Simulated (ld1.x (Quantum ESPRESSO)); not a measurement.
**Pr: generating and testing a PAW potential**

Task: generate the file, and judge it by its errors in other configurations, its logarithmic derivatives, its ghosts and its cutoff.

The numbers are computed with ld1.x (Quantum ESPRESSO) 7.5 (PBE, scalar-relativistic, spin-unpolarised reference atom).

### Step 1. Starting point

Typed settings, in words:

```
element                 : praseodymium (Pr, Z = 59)
type                    : PAW
frozen core             : [Kr] 4d10
valence charge          : 13
reference configuration : 4f3 5s2 5p6 5d0 6s2 6p0
partial waves           : 5s (bound): rcut 1.95, rcutus 2.10 bohr; 6s (bound): rcut 1.95, rcutus 2.10 bohr; 5p (bound): rcut 3.10, rcutus 3.35 bohr; 6p (bound, empty): rcut 3.10, rcutus 3.35 bohr; 5d (bound, empty): rcut 4.35, rcutus 4.55 bohr; 5d channel at 0.4 Ry: rcut 4.35, rcutus 4.55 bohr; 4f (bound): rcut 0.80, rcutus 1.10 bohr; 4f channel at 3.6 Ry: rcut 0.80, rcutus 1.10 bohr
local potential         : all-electron potential smoothed inside 4.35 bohr (lloc = -1)
core correction         : a·sin(br)/r model core inside 0.65 bohr
augmentation charge     : PSQ, radius 0.85 bohr
```

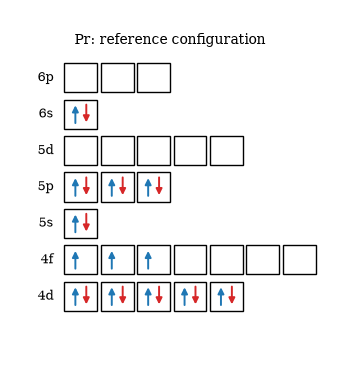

The outer shells as boxes. The arrows follow Hund's rule for the drawing; the calculation itself is spin-unpolarised.

The nodes and maxima of the atom's own shells, from an earlier all-electron run, set the scale for the radii.

All-electron outer shells of the reference configuration (PBE, scalar-relativistic, ld1.x):

```tsv
shell	level (eV)	outermost node (bohr)	outermost maximum (bohr)
4p	-215.23	0.32	0.60
4d	-110.50	0.30	0.64
5s	-39.03	0.74	1.35
5p	-21.47	0.79	1.53
6s	-3.46	1.81	3.85
5d	-2.02	0.91	2.28
4f	-1.25	–	0.69
6p	-1.24	2.18	5.13
```

### Step 2. The generation run

Input file Pr.in:

```
 &input
   title='Pr', zed=59., rel=1, dft='PBE', iswitch=3,
   config='[Xe] 4f3 5d0 6s2 6p0',
   nld=4, rlderiv=4.95, eminld=-5.0, emaxld=5.0, deld=0.02
 /
 &inputp
   pseudotype=3, lpaw=.true., tm=.true., lloc=-1, rcloc=4.35,
   nlcc=.true., rcore=0.65,
   which_augfun='PSQ', rmatch_augfun=0.85,
   file_pseudopw='Pr.UPF', file_wfcaegen='ae.wfc', file_wfcncgen='nc.wfc', file_beta='beta', file_chi='chi', file_wfcusgen='us.wfc'
 /
8
5S  1  0   2.00   0.00  1.95  2.10  0.0
6S  2  0   2.00   0.00  1.95  2.10  0.0
5P  2  1   6.00   0.00  3.10  3.35  0.0
6P  3  1   0.00   0.00  3.10  3.35  0.0
5D  3  2   0.00   0.00  4.35  4.55  0.0
5D  3  2   0.00   0.40  4.35  4.55  0.0
4F  4  3   3.00   0.00  0.80  1.10  0.0
4F  4  3   0.00   3.60  0.80  1.10  0.0
 &test
   configts(1)='4f3 5s2 5p6 5d0 6s2 6p0'
 /
```

Started as:

```sh
ld1.x < Pr.in > Pr.out
```

The output, Pr.out (without the banner and most projector matrices):

```text
     Program LD1 v.7.5
     --------------------------- All-electron run ----------------------------

     Pr
     scalar relativistic calculation

     atomic number is 59.00
     dft =PBE   lsd =0 sic =0 latt =0  beta=0.20 tr2=1.0E-14
     Exchange-correlation= PBE
                           (   1   4   3   4   0   0   0)
     mesh =1255 r(mesh) =  99.23220 a.u. xmin = -7.00 dx = 0.01250
     1 Ry =  13.60569312 eV, c = 137.03599908

     n l     nl                  e(Ry)          e(Ha)          e(eV)
     1 0     1S 1( 2.00)     -3073.5350     -1536.7675    -41817.5742
     2 0     2S 1( 2.00)      -494.4535      -247.2267     -6727.3822
     2 1     2P 1( 6.00)      -442.4011      -221.2006     -6019.1736
     3 0     3S 1( 2.00)      -106.6744       -53.3372     -1451.3792
     3 1     3P 1( 6.00)       -90.1906       -45.0953     -1227.1060
     4 0     4S 1( 2.00)       -21.2035       -10.6018      -288.4886
     4 1     4P 1( 6.00)       -15.8194        -7.9097      -215.2338
     3 2     3D 1(10.00)       -67.0594       -33.5297      -912.3895
     5 0     5S 1( 2.00)        -2.8684        -1.4342       -39.0260
     5 1     5P 1( 6.00)        -1.5782        -0.7891       -21.4720
     4 2     4D 1(10.00)        -8.1219        -4.0610      -110.5042
     4 3     4F 1( 3.00)        -0.0919        -0.0459        -1.2501
     5 2     5D 1( 0.00)        -0.1487        -0.0743        -2.0230
     6 0     6S 1( 2.00)        -0.2544        -0.1272        -3.4616
     6 1     6P 1( 0.00)        -0.0915        -0.0457        -1.2446

     final scf error:  9.3E-15 reached in  35 iterations

     Etot =  -18474.668431 Ry,   -9237.334216 Ha, -251360.669226 eV

     Ekin =   19622.613744 Ry,    9811.306872 Ha,  266979.260866 eV
     Encl =  -44822.601616 Ry,  -22411.300808 Ha, -609842.562557 eV
     Eh   =    7156.830563 Ry,    3578.415282 Ha,   97373.640376 eV
     Exc  =    -431.511122 Ry,    -215.755561 Ha,   -5871.007909 eV

     normalization and overlap integrals

     s(1S/1S) =  1.000000  <r> =   0.0241  <r2> =    0.0008  r(max) =   0.0153
     s(2S/2S) =  1.000000  <r> =   0.1031  <r2> =    0.0125  r(max) =   0.0872
     s(2P/2P) =  1.000000  <r> =   0.0905  <r2> =    0.0100  r(max) =   0.0705
     s(3S/3S) =  1.000000  <r> =   0.2723  <r2> =    0.0847  r(max) =   0.2491
     s(3P/3P) =  1.000000  <r> =   0.2704  <r2> =    0.0848  r(max) =   0.2429
     s(4S/4S) =  1.000000  <r> =   0.6225  <r2> =    0.4371  r(max) =   0.5755
     s(4P/4P) =  1.000000  <r> =   0.6594  <r2> =    0.4944  r(max) =   0.6050
     s(3D/3D) =  1.000000  <r> =   0.2475  <r2> =    0.0722  r(max) =   0.2014
     s(5S/5S) =  1.000000  <r> =   1.5077  <r2> =    2.5567  r(max) =   1.3464
     s(5P/5P) =  1.000000  <r> =   1.7670  <r2> =    3.5489  r(max) =   1.5257
     s(4D/4D) =  1.000000  <r> =   0.7272  <r2> =    0.6138  r(max) =   0.6360
     s(4F/4F) =  1.000001  <r> =   1.2101  <r2> =    2.1622  r(max) =   0.6942
     s(5D/5D) =  1.000000  <r> =   3.3279  <r2> =   13.7383  r(max) =   2.2761
     s(6S/6S) =  1.000000  <r> =   4.4989  <r2> =   22.9516  r(max) =   3.8476
     s(6P/6P) =  1.000000  <r> =   6.1811  <r2> =   43.8095  r(max) =   5.1293

     ------------------------ End of All-electron run ------------------------

     --------------------- Generating PAW atomic setup --------------------

      Generating local potential from pseudized AE potential:
      Matching radius rcloc =   4.3500

      Local pseudo, rcloc= 4.360 Estimated cut-off energy=     3.32 Ry

      Computing core charge for nlcc:

       r > 0.65 : true rho core
       r < 0.65 : rho core = a sin(br)/r    a=  66.62  b=   3.46

      Integrated core pseudo-charge :  21.95
      Wfc-us  5S rcutus= 2.112  Estimated cut-off energy=    11.92 Ry
      Wfc-us  6S rcutus= 2.112  Estimated cut-off energy=    22.63 Ry
      Wfc-us  5P rcutus= 3.312  Estimated cut-off energy=     8.02 Ry
      Wfc-us  6P rcutus= 3.312  Estimated cut-off energy=    15.04 Ry
      Wfc-us  5D rcutus= 4.583  Estimated cut-off energy=     5.55 Ry
      Wfc-us  5D rcutus= 4.583  Estimated cut-off energy=    10.37 Ry
      Wfc-us  4F rcutus= 1.102  Estimated cut-off energy=   127.98 Ry
      Wfc-us  4F rcutus= 1.102  Estimated cut-off energy=   170.09 Ry

     Required augmentation: PSQ   radius:    0.850000

     Q pseudized with Bessel functions
     Expected ecutrho=     778.1698 due to l1=  3   l2=  3

     Estimated PAW energy = -507.901503 Ryd

     The PAW screened D coefficients
   -11.06976    -2.78837     0.00000     0.00000     0.00000     0.00000
     0.00000     0.00000
    -2.78837    -1.08649     0.00000     0.00000     0.00000     0.00000
     0.00000     0.00000
     0.00000     0.00000    -3.14848    -1.72229     0.00000     0.00000
     0.00000     0.00000
     0.00000     0.00000    -1.72229    -2.34775     0.00000     0.00000
     0.00000     0.00000
     0.00000     0.00000     0.00000     0.00000    -0.48868    -0.78752
     0.00000     0.00000
     0.00000     0.00000     0.00000     0.00000    -0.78752    -2.71298
     0.00000     0.00000
     0.00000     0.00000     0.00000     0.00000     0.00000     0.00000
   -13.60312    -4.34027
     0.00000     0.00000     0.00000     0.00000     0.00000     0.00000
    -4.34027    -7.20727

     The PAW descreened D coefficients (US)
    -7.48667    -1.58290     0.00000     0.00000     0.00000     0.00000
     0.00000     0.00000
    -1.58290    -0.67353     0.00000     0.00000     0.00000     0.00000
     0.00000     0.00000
     0.00000     0.00000    -4.10710    -1.21983     0.00000     0.00000
     0.00000     0.00000
     0.00000     0.00000    -1.21983    -1.33702     0.00000     0.00000
     0.00000     0.00000
     0.00000     0.00000     0.00000     0.00000    -0.86265    -0.95297
     0.00000     0.00000
     0.00000     0.00000     0.00000     0.00000    -0.95297    -2.28741
     0.00000     0.00000
     0.00000     0.00000     0.00000     0.00000     0.00000     0.00000
   -14.57615    -5.12775
     0.00000     0.00000     0.00000     0.00000     0.00000     0.00000
    -5.12775    -7.84887

     ------------------- End of pseudopotential generation -------------------

     [... the all-electron block is printed once more ...]


     Computing logarithmic derivative in   4.97155
     Computing logarithmic derivative in   4.97155
     Computing the partial wave expansion
     R is outside the sphere for l=    0 j= 0.00
     R is outside the sphere for l=    0 j= 0.00
     R is outside the sphere for l=    1 j= 0.00
     R is outside the sphere for l=    1 j= 0.00
     R is outside the sphere for l=    2 j= 0.00
     R is outside the sphere for l=    2 j= 0.00
     R is outside the sphere for l=    3 j= 0.00
     R is outside the sphere for l=    3 j= 0.00

     ---------------------- Testing the pseudopotential ----------------------

     Pr
     scalar relativistic calculation

     atomic number is 59.00   valence charge is 13.00
     dft = SLA  PW   PBX  PBC   lsd =0 sic =0 latt =0  beta=0.20 tr2=1.0E-14
     mesh =1255 r(mesh) =  99.23220 xmin = -7.00 dx = 0.01250

     n l     nl             e AE (Ry)        e PS (Ry)    De AE-PS (Ry)
     4 3     4F   1( 3.00)       -0.09188       -0.09202        0.00014
     1 0     5S   1( 2.00)       -2.86836       -2.86848        0.00012
     2 1     5P   1( 6.00)       -1.57816       -1.57827        0.00011
     3 2     5D   1( 0.00)       -0.14869       -0.14876        0.00007
     2 0     6S   1( 2.00)       -0.25442       -0.25447        0.00005
     3 1     6P   1( 0.00)       -0.09148       -0.09153        0.00005

     eps = 4.8E-15  iter =  9

     Etot =  -18474.668431 Ry,   -9237.334216 Ha, -251360.669226 eV
     Etotps =  -507.901512 Ry,    -253.950756 Ha,   -6910.352115 eV

     Ekin =     180.957920 Ry,      90.478960 Ha,    2462.057932 eV
     Encl =    -339.244738 Ry,    -169.622369 Ha,   -4615.659797 eV
     Ehrt =      81.896202 Ry,      40.948101 Ha,    1114.254598 eV
     Ecxc =    -431.510897 Ry,    -215.755449 Ha,   -5871.004848 eV
     (Ecc =     -63.767147 Ry,     -31.883574 Ha,    -867.596239 eV)

     ---------------------- End of pseudopotential test ----------------------
```

Run time: 1.6 s. Hardware: 1 thread, shared host. (Generation and the later configuration tests together.)

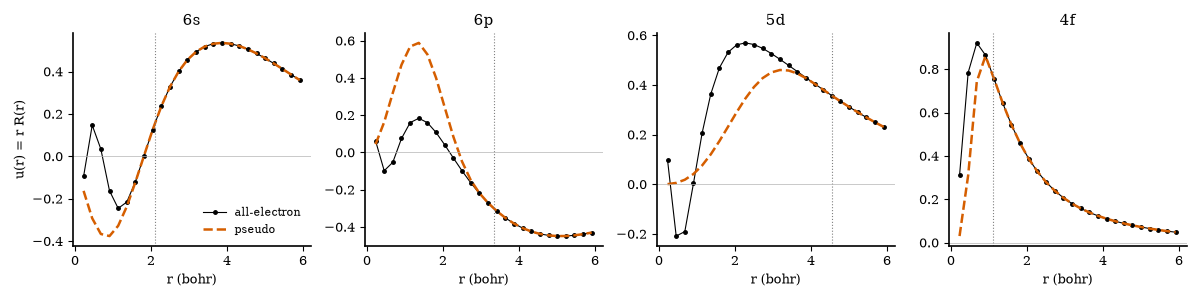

All-electron and pseudo partial waves (6s, 6p, 5d, 4f), with the matching radii dotted. The curves join 26 sampled radii, too few to resolve the innermost nodes.

### Step 3. Transferability test

Input file Pr.test.in:

```
 &input
   title='Pr', zed=59., rel=1, dft='PBE', iswitch=2,
   config='[Xe] 4f3 5d0 6s2 6p0'
 /
 &test
   file_pseudo='Pr.UPF', nconf=8,
   configts(1)='4f3 5s2 5p6 5d0 6s2 6p0',
   configts(2)='4f3 5s2 5p6 5d0 6s1 6p0',
   configts(3)='4f3 5s2 5p6 5d0 6s0 6p0',
   configts(4)='4f2 5s2 5p6 5d0 6s0 6p0',
   configts(5)='4f2 5s2 5p6 5d1 6s2 6p0',
   configts(6)='4f1 5s2 5p6 5d0 6s0 6p0',
   configts(7)='4f3 5s2 5p6 5d0 6s0 6p2',
   configts(8)='4f3 5s1 5p6 5d0 6s2 6p0'
 /
```

Started as:

```sh
ld1.x < Pr.test.in > Pr.test.out
```

Pr.test.out, the pseudopotential blocks, each with the warnings that came before it, shortened:

```text
     ---------------------- Testing the pseudopotential ----------------------

     Pr
     scalar relativistic calculation

     atomic number is 59.00   valence charge is 13.00
     dft =SLA  PW   PBX  PBC   lsd =0 sic =0 latt =0  beta=0.20 tr2=1.0E-14
     mesh =1255 r(mesh) =  99.23220 xmin = -7.00 dx = 0.01250

     n l     nl             e AE (Ry)        e PS (Ry)    De AE-PS (Ry)
     4 3     4F   1( 3.00)       -0.09188       -0.09202        0.00014
     1 0     5S   1( 2.00)       -2.86836       -2.86848        0.00012
     2 1     5P   1( 6.00)       -1.57816       -1.57827        0.00011
     3 2     5D   1( 0.00)       -0.14869       -0.14876        0.00007
     2 0     6S   1( 2.00)       -0.25442       -0.25447        0.00005
     3 1     6P   1( 0.00)       -0.09148       -0.09153        0.00005

     eps = 3.7E-15  iter =  9

     Etot =  -18474.668431 Ry,   -9237.334216 Ha, -251360.669226 eV
     Etotps =  -507.901512 Ry,    -253.950756 Ha,   -6910.352111 eV

     Ekin =     180.957921 Ry,      90.478960 Ha,    2462.057935 eV
     Encl =    -339.244738 Ry,    -169.622369 Ha,   -4615.659794 eV
     Ehrt =      81.896202 Ry,      40.948101 Ha,    1114.254596 eV
     Ecxc =    -431.510897 Ry,    -215.755449 Ha,   -5871.004848 eV
     (Ecc =     -63.767147 Ry,     -31.883574 Ha,    -867.596239 eV)

     ---------------------- End of pseudopotential test ----------------------

     Warning: n=1, l=0 expected 0 nodes, found 1
     ---------------------- Testing the pseudopotential ----------------------

     Pr
     [...]
     n l     nl             e AE (Ry)        e PS (Ry)    De AE-PS (Ry)
     4 3     4F   1( 3.00)       -0.51664       -0.51758        0.00094
     1 0     5S   1( 2.00)       -3.29890       -3.30012        0.00122
     2 1     5P   1( 6.00)       -2.00786       -2.00895        0.00108
     3 2     5D   1( 0.00)       -0.53977       -0.54040        0.00063
     2 0     6S   1( 1.00)       -0.59394       -0.59422        0.00028
     3 1     6P   1( 0.00)       -0.38207       -0.38221        0.00014

     eps = 4.7E-15  iter = 10

     Etot =  -18474.247966 Ry,   -9237.123983 Ha, -251354.948500 eV
     Etotps =  -507.480726 Ry,    -253.740363 Ha,   -6904.627019 eV
     dEtot_ae =       0.420466 Ry
     dEtot_ps =       0.420786 Ry,   Delta E=      -0.000321 Ry

     [...]
     ---------------------- End of pseudopotential test ----------------------
```

6 tests gave no usable energy difference (4f3 5s2 5p6 5d0 6s0 6p0; 4f2 5s2 5p6 5d0 6s0 6p0; 4f2 5s2 5p6 5d1 6s2 6p0; 4f1 5s2 5p6 5d0 6s0 6p0; others); the test run stopped with "negative rho".

Excitation and ionisation energies from 4f3 5s2 5p6 5d0 6s2 6p0, with the error of the potential. A star marks tests that logged a warning.

| valence configuration | charge | ΔE all-electron (eV) | error AE − PS (meV) |
| --- | --- | --- | --- |
| 4f3 5s2 5p6 5d0 6s1 6p0 * | +1 | 5.721 | -4.4 |

### Step 4. Does it scatter like the atom?

Taken from the files of the generation run. The phase is arctan(r·u′/u) with u = r·R, unwrapped, with energies in Ry. A pole is an energy at which the radial function vanishes at the test radius. The pseudo phase is shifted by a multiple of π to meet the all-electron one at the reference energy. Levels narrower than the energy grid can be missing from the poles. The last column is the largest difference on the grid between −1 and +1 Ry.

| channel | radius (bohr) | reference (Ry) | poles AE | poles PS | window around the reference with phases within 0.05 rad (Ry) | largest difference near zero (rad) |
| --- | --- | --- | --- | --- | --- | --- |
| s | 4.97 | -0.25 | -2.87, 0.13, 2.43 | -2.87, 0.13, 2.68 | below 0.8 | 0.127 |
| p | 4.97 | -0.09 | -1.56, 0.60, 3.08 | -1.56, 0.61, 3.51 | -1.6 to 1.3 | 0.010 |
| d | 4.97 | -0.15 | -0.04, 1.56, 4.27 | -0.03, 1.68 | below 2.0 | 0.017 |
| f | 4.97 | -0.09 | -0.09, 1.21, 3.15 | -0.09, 1.46, 3.18 | below 0.2 | 0.335 |

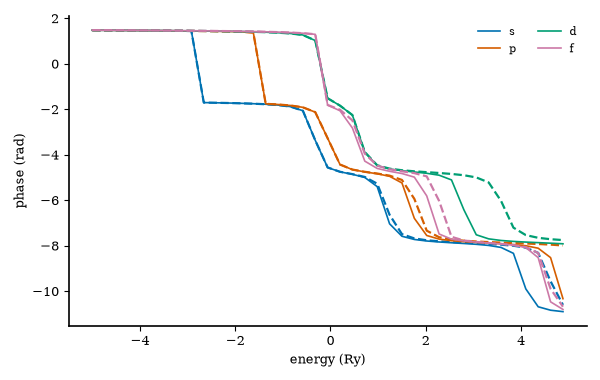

All-electron (solid) and pseudo (dashed) phases against energy.

### Step 5. Cutoff and ghost test in a Bessel basis

This step uses the generator's waves and projectors in a separate script. Basis: spherical Bessel functions vanishing at 20 bohr, q² up to the cutoff; potential fixed at the reference.

All-electron valence levels (Ry): 5s -2.8684, 6s -0.2544, 5p -1.5782, 6p -0.0915, 5d -0.1487, 4f -0.0919. The lowest levels of each channel (Ry) by cutoff; the last column sums, over occupied levels, occupation times the distance from the level at 400 Ry. A positive value at high cutoff is not a bound level.

| cutoff (Ry) | s #1 | s #2 | p #1 | p #2 | d #1 | f #1 | Σ f·Δε (mRy) |
| --- | --- | --- | --- | --- | --- | --- | --- |
| 8 | -2.8494 | -0.2495 | -1.5779 | -0.0708 | -0.1487 | 0.0878 | 588.6 |
| 15 | -2.8681 | -0.2541 | -1.5781 | -0.0910 | -0.1487 | 0.0878 | 540.3 |
| 21 | -2.8682 | -0.2543 | -1.5781 | -0.0913 | -0.1487 | 0.0877 | 539.4 |
| 35 | -2.8683 | -0.2544 | -1.5782 | -0.0914 | -0.1487 | 0.0877 | 538.9 |
| 50 | -2.8683 | -0.2544 | -1.5782 | -0.0914 | -0.1487 | 0.0876 | 538.6 |
| 60 | -2.8683 | -0.2544 | -1.5782 | -0.0914 | -0.1487 | 0.0874 | 538.0 |
| 90 | -2.8683 | -0.2544 | -1.5782 | -0.0914 | -0.1487 | -0.0597 | 96.8 |
| 110 | -2.8683 | -0.2544 | -1.5782 | -0.0914 | -0.1487 | -0.0893 | 8.0 |
| 120 | -2.8683 | -0.2544 | -1.5782 | -0.0914 | -0.1487 | -0.0899 | 6.1 |
| 160 | -2.8683 | -0.2544 | -1.5782 | -0.0914 | -0.1487 | -0.0912 | 2.1 |
| 180 | -2.8683 | -0.2544 | -1.5782 | -0.0914 | -0.1487 | -0.0916 | 0.9 |
| 230 | -2.8683 | -0.2544 | -1.5782 | -0.0914 | -0.1487 | -0.0918 | 0.4 |
| 400 | -2.8683 | -0.2544 | -1.5782 | -0.0914 | -0.1487 | -0.0919 | 0.0 |

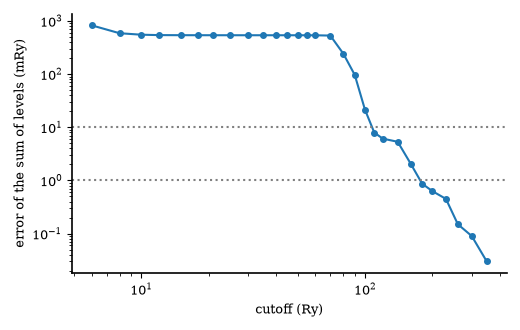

Occupation-weighted error of the valence levels against the cutoff; the dotted lines mark 10 and 1 mRy.

The sum stays within 10 mRy from 110 Ry and within 1 mRy from 180 Ry. The sum leaves out empty levels, which can need more. Ghost test: no level below the all-electron spectrum of its channel (s, p, d, f tested).

### Step 6. What came out

```
                                                quantity                                                                                  value
               cutoffs for 10 and 1 mRy, occupied levels                                                                      110 Ry and 180 Ry
                                            bound ghosts                                                                             none found
                            largest test error (AE − PS)  -4.4 meV, for 4f3 5s2 5p6 5d0 6s1 6p0 (this test logged a warning) (6 tests unsolved)
largest phase difference near zero energy, channels read                                                                              0.335 rad
         lowest eigenvalue of the overlap (Bessel basis)                                                                              0.052 (p)
               density cutoff estimated by the generator                                                                                 778 Ry
```

The worst unpolarised test, 4f3 5s2 5p6 5d0 6s1 6p0, is off by 4.4 meV on 5.7 eV; by total energies transferability rates as very good where solved. The test run broke off, so later configurations gave nothing; the verdict rests on few tests. By its cutoff, 110 Ry for the looser tolerance, it is hard. The slowest occupied level is 4f: taken alone it needs 160 Ry to come within 1 mRy, against 12 Ry for 6s. It is free of bound ghosts as far as tested. Near zero energy the largest phase difference among the channels read is 0.33 rad, in the f channel. These are tests on the free atom; a crystal test is still owed.
